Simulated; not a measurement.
# Cl4H3HfSi with multiplicity 2: reaction (atom abstraction by a radical), part 2 of 3

Wanted: the energy profile along the reaction (atom abstraction by a radical), from relaxed end points and a band of images. Meant to form: Cl2–Si6; to break: Hf1–Cl2. The start is a guess near the saddle point, from which both ends are pulled out.

UKS PBE/def2-SVP. Earlier steps stand in the parts before.

### Step 5. Relaxing end B

It starts where the restrained run ended.

File input.yaml:

```yaml
crystal:
  periodic: [false, false, false]
  atoms:
    - { symbol: Hf, position_ang: [0.002151, -4.0e-06, -0.640953] }
    - { symbol: Cl, position_ang: [-0.002408, 1.5e-05, 3.075286] }
    - { symbol: Cl, position_ang: [2.342281, -0.000139, -0.715247] }
    - { symbol: Cl, position_ang: [-1.168277, 2.02693, -0.70516] }
    - { symbol: Cl, position_ang: [-1.168513, -2.026802, -0.705173] }
    - { symbol: Si, position_ang: [-0.000934, -3.0e-06, 5.195784] }
    - { symbol: H, position_ang: [-0.769766, -1.198394, 5.670536] }
    - { symbol: H, position_ang: [1.421854, -0.066952, 5.669045] }
    - { symbol: H, position_ang: [-0.653788, 1.265348, 5.670482] }
magnetization:
  spin_polarized: true
  initial_magnetization: 1
basis:
  gaussian: { orbitals: def2-SVP }
hamiltonian:
  xc: pbe
relax:
  f_tol: 0.03
  max_steps: 50
```

Started as:

```console
$ dft run input.yaml --threads 4 --pin off --max-ram 5120MiB --backend cpu --events-out ev --progress --plain --runs-dir out
```

Standard output:

```text
Warning: RAYON_NUM_THREADS=4 ignored (pool sized by the plan → 4); use --threads N
The last accepted step is kept in <dir> (removed where the run ends without a failure and the disk answers)
Engine: dft, x86_64-unknown-linux-gnu
Functional definition: PBE
  parameter kappa = 0.804
  parameter beta = 0.06672455060314922
  exchange = pbe_x(kappa = kappa, mu = beta*pi^2/3)
  correlation = pbe_c(beta = beta)
1464 factors; their error is unknown
mean field evaluation 1: about -59286.8035 eV, gradient 1.4e1 eV
mean field evaluation 2: about -59286.1715 eV, gradient 1.9e1 eV
mean field evaluation 4: about -59288.0256 eV, gradient 1.3e0 eV
mean field evaluation 8: about -59288.0376 eV, gradient 1.5e-2 eV
mean field evaluation 16: about -59287.9078 eV, gradient 1.0e-4 eV
mean field -59287.90783275 eV, -2178.7904260662 hartree, gradient 1.6e-5 eV, S^2 0.752549; 0 other end points of the search recorded, 0 dependent functions left out
the calculation of the forces begins
reference -59287.90790927 eV, -2178.7904288785 hartree; 49, 48 occupied and 88, 89 virtual orbitals, 1464 factors
relax step   1: F+E_penalty+E_count = -59287.90783275 eV  Δ(F+E_penalty+E_count) = +0.000e0 eV  max|allowed force component| = 2.768e-1 eV/Å  Δτ_max = 0.0000 Å  (32 SCF iters, accepted)
these checks for a lower state are left out or cut short: starts, cluster_reference, orbital_swaps, neighbouring_geometries, increment
1464 factors; their error is unknown
mean field -59287.91890870 eV, -2178.7908330999 hartree, gradient 2.6e-5 eV, S^2 0.752613; 0 other end points of the search recorded, 0 dependent functions left out
the calculation of the forces begins
reference -59287.91898429 eV, -2178.7908358779 hartree; 49, 48 occupied and 88, 89 virtual orbitals, 1464 factors
relax step   2: F+E_penalty+E_count = -59287.91890870 eV  Δ(F+E_penalty+E_count) = -1.108e-2 eV  max|allowed force component| = 6.739e-2 eV/Å  Δτ_max = 0.1473 Å  (31 SCF iters, accepted)
these checks for a lower state are left out or cut short: starts, cluster_reference, orbital_swaps, neighbouring_geometries, increment
1464 factors; their error is unknown
mean field evaluation 32: about -59287.9191 eV, gradient 3.6e-4 eV
mean field -59287.91910846 eV, -2178.7908404408 hartree, gradient 7.2e-6 eV, S^2 0.752611; 0 other end points of the search recorded, 0 dependent functions left out
the calculation of the forces begins
reference -59287.91918401 eV, -2178.7908432175 hartree; 49, 48 occupied and 88, 89 virtual orbitals, 1464 factors
relax step   3: F+E_penalty+E_count = -59287.91910846 eV  Δ(F+E_penalty+E_count) = -1.998e-4 eV  max|allowed force component| = 2.011e-2 eV/Å  Δτ_max = 0.0059 Å  (32 SCF iters, accepted)
1464 factors; their error is unknown
mean field -59287.91910846 eV, -2178.7908404408 hartree, gradient 7.3e-6 eV, S^2 0.752611; 1 other end points of the search recorded, 0 dependent functions left out
the calculation of the forces begins
reference -59287.91918401 eV, -2178.7908432175 hartree; 49, 48 occupied and 88, 89 virtual orbitals, 1464 factors
Total energy: -59287.91918401 eV, -2178.7908432175 hartree
Atom 0 at     0.001599    -0.000004    -0.494786 Å, force    -0.000135    -0.000000    -0.011851 eV/Å
Atom 1 at    -0.001389     0.000021     2.971515 Å, force     0.000420     0.000004    -0.020112 eV/Å
Atom 2 at     2.346474    -0.000136    -0.564483 Å, force     0.002752     0.000003     0.005040 eV/Å
Atom 3 at    -1.170936     2.030925    -0.556586 Å, force    -0.001634     0.002466     0.004030 eV/Å
Atom 4 at    -1.171164    -2.030801    -0.556594 Å, force    -0.001628    -0.002470     0.004033 eV/Å
Atom 5 at    -0.000645     0.000001     5.078584 Å, force     0.000010     0.000003     0.011863 eV/Å
Atom 6 at    -0.769770    -1.198543     5.545998 Å, force     0.002834     0.004305     0.002221 eV/Å
Atom 7 at     1.422201    -0.066974     5.544979 Å, force    -0.005051     0.000236     0.002536 eV/Å
Atom 8 at    -0.653769     1.265510     5.545973 Å, force     0.002431    -0.004547     0.002238 eV/Å
Dipole moment:     0.000156    -0.000003     0.570787 e Å
```

Run time: 11 s. Hardware: 4 threads of AMD EPYC 7R43 (Zen 3), shared host; peak memory 0.28 GiB.

Relaxation path:

| step | energy from step 1 (eV) | largest force component (eV/Å) |
| --- | --- | --- |
| 1 | 0.0000 | 0.2768 |
| 2 | -0.0111 | 0.0674 |
| 3 | -0.0113 | 0.0201 |

Step 1 is the start.

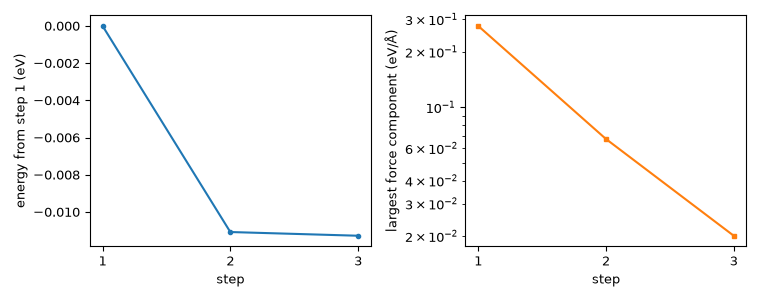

Energy and largest force along the relaxation.

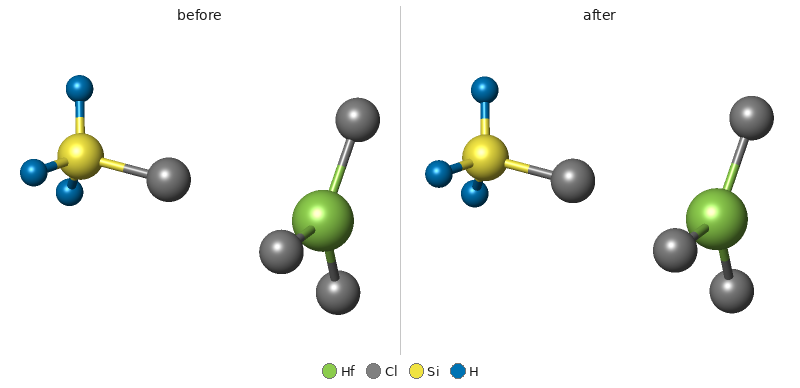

Before and after, at one scale.

After: Bond lengths: Hf1–Cl3 2.346 Å, Hf1–Cl4 2.346 Å, Hf1–Cl5 2.346 Å, Cl2–Si6 2.107 Å, Si6–H7 1.499 Å, Si6–H8 1.499 Å, Si6–H9 1.499 Å. Angles: Cl3–Hf1–Cl4 119.9°, Cl3–Hf1–Cl5 119.9°, Cl4–Hf1–Cl5 119.9°, Cl2–Si6–H7 108.2°, Cl2–Si6–H8 108.2°, Cl2–Si6–H9 108.2°, H7–Si6–H8 110.8°, H7–Si6–H9 110.8°, H8–Si6–H9 110.8°.

### Step 6. Nudged elastic band

crystal.atoms is end A as relaxed above, and neb.final_atoms is end B, turned to lie on A. With 5 inner images the band has 7 in all. The start path is listed, through a guess of the saddle.

File input.yaml:

```yaml
crystal:
  periodic: [false, false, false]
  atoms:
    - { symbol: Hf, position_ang: [0.000391, 1.2e-05, -0.430244] }
    - { symbol: Cl, position_ang: [0.00065, 2.7e-05, 1.910652] }
    - { symbol: Cl, position_ang: [2.208091, 0.000167, -1.203684] }
    - { symbol: Cl, position_ang: [-1.103197, 1.912281, -1.203323] }
    - { symbol: Cl, position_ang: [-1.102921, -1.912425, -1.2033] }
    - { symbol: Si, position_ang: [0.000126, -4.5e-05, 5.820904] }
    - { symbol: H, position_ang: [-0.775111, -1.206455, 6.274107] }
    - { symbol: H, position_ang: [1.432101, -0.067887, 6.275504] }
    - { symbol: H, position_ang: [-0.65753, 1.274325, 6.273986] }
magnetization:
  spin_polarized: true
  initial_magnetization: 1
basis:
  gaussian: { orbitals: def2-SVP }
hamiltonian:
  xc: pbe
neb:
  order_check: false
  images: 5
  f_tol: 0.03
  max_iterations: 60
  final_atoms:
    - { symbol: Hf, position_ang: [0.00163065, -5.84e-06, -0.49478576] }
    - { symbol: Cl, position_ang: [-0.00139409, 2.141e-05, 2.9715152] }
    - { symbol: Cl, position_ang: [2.34650639, -0.00013308, -0.56445791] }
    - { symbol: Cl, position_ang: [-1.17090785, 2.03092073, -0.55659951] }
    - { symbol: Cl, position_ang: [-1.17112754, -2.03080527, -0.55660487] }
    - { symbol: Si, position_ang: [-0.00067242, 2.79e-06, 5.07858421] }
    - { symbol: H, position_ang: [-0.76979993, -1.19854248, 5.54599084] }
    - { symbol: H, position_ang: [1.42216877, -0.066969, 5.54499434] }
    - { symbol: H, position_ang: [-0.65380397, 1.26551075, 5.54596547] }
  initial_path:
    images:
      - { positions_ang: [[0.000391, 1.2e-05, -0.430244], [0.00065, 2.7e-05, 1.910652], [2.208091, 0.000167, -1.203684], [-1.103197, 1.912281, -1.203323], [-1.102921, -1.912425, -1.2033], [0.000126, -4.5e-05, 5.820904], [-0.775111, -1.206455, 6.274107], [1.432101, -0.067887, 6.275504], [-0.65753, 1.274325, 6.273986]] }
      - { positions_ang: [[0.00026278, 7.91e-06, -0.28682926], [0.00043311, 1.801e-05, 2.19710141], [2.26419683, 0.00011674, -1.08218725], [-1.13109995, 1.96028445, -1.08194967], [-1.13090639, -1.96038621, -1.08193419], [8.172e-05, -2.99e-05, 5.61393607], [-0.76460734, -1.19033828, 6.07853749], [1.41296479, -0.06688802, 6.07947057], [-0.64872554, 1.25721531, 6.07845683]] }
      - { positions_ang: [[0.00013457, 3.82e-06, -0.14341452], [0.00021621, 9.02e-06, 2.48355081], [2.32030265, 6.647e-05, -0.9606905], [-1.15900291, 2.00828791, -0.96057634], [-1.15889179, -2.00834743, -0.96056838], [3.743e-05, -1.481e-05, 5.40696815], [-0.75410367, -1.17422156, 5.88296797], [1.39382858, -0.06588905, 5.88343715], [-0.63992108, 1.24010563, 5.88292766]] }
      - { positions_ang: [[6.35e-06, -2.7e-07, 2.2e-07], [-6.8e-07, 3.0e-08, 2.77000022], [2.37640848, 1.621e-05, -0.83919375], [-1.18690586, 2.05629136, -0.83920301], [-1.18687718, -2.05630864, -0.83920257], [-6.85e-06, 2.9e-07, 5.20000022], [-0.74360001, -1.15810484, 5.68739846], [1.37469237, -0.06489007, 5.68740372], [-0.63111662, 1.22299594, 5.68739849]] }
      - { positions_ang: [[0.00054778, -2.13e-06, -0.16492844], [-0.00046515, 7.16e-06, 2.83717188], [2.36644112, -3.355e-05, -0.74761513], [-1.18157319, 2.04783448, -0.74500185], [-1.1816273, -2.04780752, -0.74500334], [-0.00022871, 1.12e-06, 5.15952822], [-0.75233332, -1.17158406, 5.64026259], [1.39051783, -0.06558305, 5.63993392], [-0.63867907, 1.23716754, 5.64025415]] }
      - { positions_ang: [[0.00108922, -3.98e-06, -0.3298571], [-0.00092962, 1.428e-05, 2.90434354], [2.35647375, -8.332e-05, -0.65603652], [-1.17624052, 2.0393776, -0.65080068], [-1.17637742, -2.0393064, -0.65080411], [-0.00045057, 1.95e-06, 5.11905622], [-0.76106662, -1.18506327, 5.59312671], [1.4063433, -0.06627602, 5.59246413], [-0.64624152, 1.25133915, 5.59310981]] }
      - { positions_ang: [[0.00163065, -5.84e-06, -0.49478576], [-0.00139409, 2.141e-05, 2.9715152], [2.34650639, -0.00013308, -0.56445791], [-1.17090785, 2.03092073, -0.55659951], [-1.17112754, -2.03080527, -0.55660487], [-0.00067242, 2.79e-06, 5.07858421], [-0.76979993, -1.19854248, 5.54599084], [1.42216877, -0.066969, 5.54499434], [-0.65380397, 1.26551075, 5.54596547]] }
```

Started as:

```console
$ dft run input.yaml --threads 4 --pin off --max-ram 5120MiB --backend cpu --events-out ev --progress --plain --runs-dir out
```

Standard output, shortened:

```text
Warning: RAYON_NUM_THREADS=4 ignored (pool sized by the plan → 4); use --threads N
[...]
[... 1 set-up line as earlier in the session ...]
[...]
1464 factors; their error is unknown
[...]
mean field -59288.42976935 eV, -2178.8096068824 hartree, gradient 1.4e-5 eV, S^2 0.752312; 0 other end points of the search recorded, 0 dependent functions left out
[...]
reference -59288.42985104 eV, -2178.8096098847 hartree; 49, 48 occupied and 88, 89 virtual orbitals, 1464 factors
[...]
Atom 5 at     0.002477    -0.000005     4.961876 Å, force     0.000913     0.000009    -0.003501 eV/Å
Atom 6 at    -0.771460    -1.204937     5.401388 Å, force    -0.002662    -0.004291     0.001465 eV/Å
Atom 7 at     1.435706    -0.069364     5.392220 Å, force     0.004783    -0.000223    -0.000112 eV/Å
Atom 8 at    -0.651308     1.274312     5.400858 Å, force    -0.002236     0.004512     0.001386 eV/Å
Dipole moment:    -0.000447    -0.000002     0.577900 e Å
this run last wrote the band of iteration 13 to <dir>
```

Wall time 3.3 min (4 threads of AMD EPYC 7R43 (Zen 3), shared host); peak memory 0.32 GiB.

### Step 7. What the band shows

The 5 inner images lie between the fixed ends 0 and 6. Energy is taken from image 0, and the path length is the program's own coordinate along the band.

| image | path (Å) | energy (eV) | Cl2–Si6 (Å) | Hf1–Cl2 (Å) | band force (eV/Å) |
| --- | --- | --- | --- | --- | --- |
| 0 | 0.000 | 0.0000 | 3.91 | 2.34 | - |
| 1 | 0.491 | 0.0090 | 3.60 | 2.34 | 0.007 |
| 2 | 0.982 | 0.0473 | 3.31 | 2.34 | 0.005 |
| 3 | 1.473 | 0.1391 | 3.07 | 2.33 | 0.003 |
| 4 | 1.964 | 0.3050 | 2.81 | 2.35 | 0.002 |
| 5* | 2.455 | 0.6049 | 2.31 | 2.71 | 0.005 |
| 6 | 3.117 | 0.5107 | 2.11 | 3.47 | - |

The star marks the climbing image.

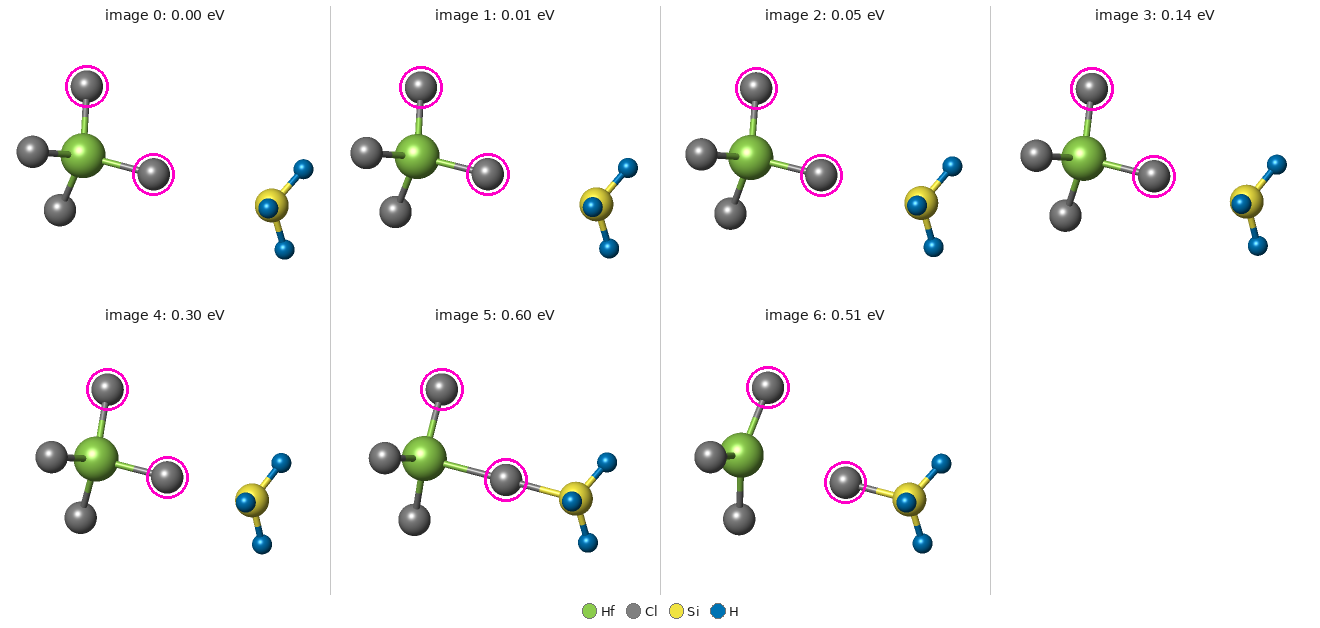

Snapshots along the band, viewed from a chosen angle. Ringed: Cl2, Cl4. Sticks join atoms closer than a bonding distance in each image.

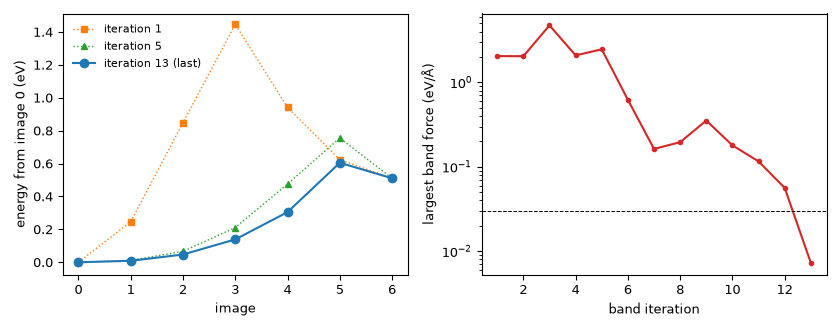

Left: energy of each image for early iterations and the last one (lines only join the points; early values far above the last band run off the scale). Right: the largest band force by iteration, with the threshold dashed.

The top of the band by iteration:

| iteration | highest image above image 0 (eV) | largest band force (eV/Å) |
| --- | --- | --- |
| 1 | 1.4465 | 2.048 |
| 2 | 0.9767 | 2.041 |
| 3 | 0.7317 | 4.731 |
| 4 | 0.6159 | 2.088 |
| 5 | 0.7556 | 2.463 |
| 6 | 0.5515 | 0.622 |
| 7 | 0.5375 | 0.163 |
| 8 | 0.5681 | 0.196 |
| 9 | 0.5791 | 0.353 |
| 10 | 0.5980 | 0.179 |
| 11 | 0.6055 | 0.116 |
| 12 | 0.6051 | 0.056 |
| 13 | 0.6049 | 0.007 |

Positions of all images (Å):

```xyz
9
image=0 dE=0.0000
Hf    0.000    0.000   -0.430
Cl    0.001    0.000    1.911
Cl    2.208    0.000   -1.204
Cl   -1.103    1.912   -1.203
Cl   -1.103   -1.912   -1.203
Si    0.000    0.000    5.821
H    -0.775   -1.206    6.274
H     1.432   -0.068    6.276
H    -0.658    1.274    6.274
9
image=1 dE=0.0090
Hf   -0.007    0.000   -0.295
Cl   -0.043    0.000    2.045
Cl    2.218    0.001   -1.018
Cl   -1.102    1.917   -1.069
Cl   -1.101   -1.918   -1.069
Si    0.010    0.000    5.643
H    -0.768   -1.208    6.090
H     1.443   -0.069    6.097
H    -0.649    1.276    6.090
9
image=2 dE=0.0473
Hf   -0.006    0.000   -0.176
Cl   -0.041    0.000    2.160
Cl    2.233    0.001   -0.857
Cl   -1.111    1.930   -0.903
Cl   -1.109   -1.931   -0.903
Si    0.011    0.000    5.474
H    -0.771   -1.211    5.904
H     1.447   -0.069    5.912
H    -0.650    1.280    5.904
9
image=3 dE=0.1391
Hf   -0.003    0.000   -0.079
Cl   -0.029    0.000    2.253
Cl    2.258    0.001   -0.690
Cl   -1.126    1.951   -0.724
Cl   -1.124   -1.952   -0.724
Si    0.007    0.000    5.321
H    -0.777   -1.217    5.719
H     1.452   -0.070    5.720
H    -0.656    1.287    5.719
9
image=4 dE=0.3050
Hf   -0.002    0.000    0.003
Cl   -0.018    0.000    2.356
Cl    2.285    0.001   -0.518
Cl   -1.141    1.975   -0.546
Cl   -1.140   -1.976   -0.546
Si    0.004    0.000    5.169
H    -0.781   -1.221    5.534
H     1.456   -0.070    5.529
H    -0.660    1.291    5.534
9
image=5 dE=0.6049
Hf   -0.002    0.000   -0.061
Cl   -0.010    0.000    2.652
Cl    2.323    0.001   -0.391
Cl   -1.163    2.008   -0.421
Cl   -1.161   -2.009   -0.421
Si    0.002    0.000    4.962
H    -0.771   -1.205    5.401
H     1.436   -0.069    5.392
H    -0.651    1.274    5.401
9
image=6 dE=0.5107
Hf    0.002    0.000   -0.495
Cl   -0.001    0.000    2.972
Cl    2.347    0.000   -0.564
Cl   -1.171    2.031   -0.557
Cl   -1.171   -2.031   -0.557
Si   -0.001    0.000    5.079
H    -0.770   -1.199    5.546
H     1.422   -0.067    5.545
H    -0.654    1.266    5.546
```

### Step 8. Vibrations at the top

The geometry is the highest inner image of the first converged band.

File input.yaml:

```yaml
crystal:
  periodic: [false, false, false]
  atoms:
    - { symbol: Hf, position_ang: [-0.001797, 1.0e-06, -0.060711] }
    - { symbol: Cl, position_ang: [-0.010313, -1.0e-05, 2.651551] }
    - { symbol: Cl, position_ang: [2.322764, 0.001092, -0.391288] }
    - { symbol: Cl, position_ang: [-1.16268, 2.00837, -0.42064] }
    - { symbol: Cl, position_ang: [-1.160788, -2.009459, -0.420652] }
    - { symbol: Si, position_ang: [0.002477, -5.0e-06, 4.961876] }
    - { symbol: H, position_ang: [-0.77146, -1.204937, 5.401388] }
    - { symbol: H, position_ang: [1.435706, -0.069364, 5.39222] }
    - { symbol: H, position_ang: [-0.651308, 1.274312, 5.400858] }
magnetization:
  spin_polarized: true
  initial_magnetization: 1
basis:
  gaussian: { orbitals: def2-SVP }
hamiltonian:
  xc: pbe
phonons: {}
```

Started as:

```console
$ dft run input.yaml --threads 4 --pin off --max-ram 5120MiB --backend cpu --events-out ev --progress --plain --runs-dir out
```

Standard output, shortened:

```text
Warning: RAYON_NUM_THREADS=4 ignored (pool sized by the plan → 4); use --threads N
[...]
[... 1 set-up line as earlier in the session ...]
[...]
1464 factors; their error is unknown
[...]
mean field -59287.82482401 eV, -2178.7873755513 hartree, gradient 4.5e-5 eV, S^2 0.753511; 4 other end points of the search recorded, 0 dependent functions left out
[...]
reference -59287.82489955 eV, -2178.7873783274 hartree; 49, 48 occupied and 88, 89 virtual orbitals, 1464 factors
[...]
1464 factors; their error is unknown
[...]
WARN: phonons: modes at or below zero, which the zero-point energy, F, S and C_V leave out: 4, the lowest at -159.05 cm⁻¹. A minimum has none, and a first-order saddle one
[...]
Atom 5 at     0.002477    -0.000005     4.961876 Å, force     0.000920     0.000031    -0.003491 eV/Å
Atom 6 at    -0.771460    -1.204937     5.401388 Å, force    -0.002670    -0.004301     0.001468 eV/Å
Atom 7 at     1.435706    -0.069364     5.392220 Å, force     0.004770    -0.000222    -0.000114 eV/Å
Atom 8 at    -0.651308     1.274312     5.400858 Å, force    -0.002229     0.004499     0.001382 eV/Å
Dipole moment:    -0.000450    -0.000002     0.577896 e Å
Vibrations: -159.05 -30.62 -26.45 -25.78 80.03 82.77 83.23 95.58 95.63 209.91 356.33 378.79 379.06 435.16 435.25 766.97 896.87 896.93 2172.15 2213.03 2213.16 cm⁻¹, zero-point energy 0.730939 eV
```

Wall time 86 s (4 threads of AMD EPYC 7R43 (Zen 3), shared host); peak memory 0.28 GiB.

Of 21 modes, 2 are imaginary by more than 30 cm⁻¹ (159i, 31i cm⁻¹).

(Part 2 of 3 ends here.)
